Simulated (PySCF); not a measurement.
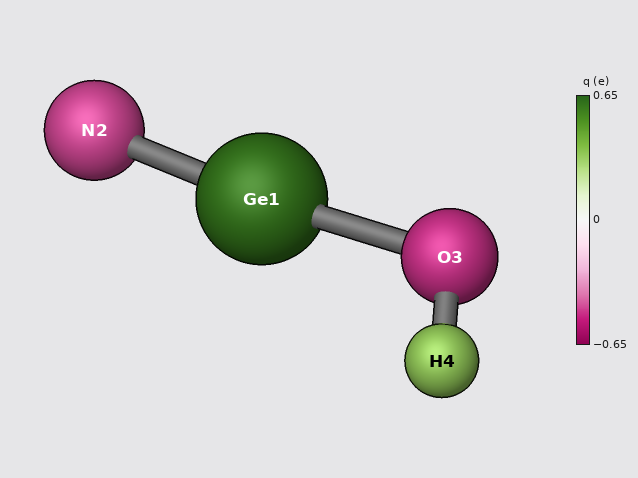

Atoms are coloured by their Mulliken charges. The computed structure is the end point of a PBE0/def2-TZVP optimisation. Level of theory: RKS-based PBE0, Ge def2-TZVP, N def2-TZVP, O def2-TZVP, H def2-TZVP; non-relativistic; density fitting (PySCF 2.14.0).

> Which atom carries the highest charge (most positive or least negative)?

Ge1 (0.60 e).

> And the lowest?

O3 (−0.49 e).

List the Mulliken charges.

| atom | value (e) |
| --- | --- |
| Ge1 | 0.60 |
| N2 | −0.46 |
| O3 | −0.49 |
| H4 | 0.34 |

Mulliken values depend strongly on the basis set and can even reverse the polarity of a bond.

Timing: the PySCF run behind this (4 atoms in its input) took 31 s on 4 threads (processor not recorded).
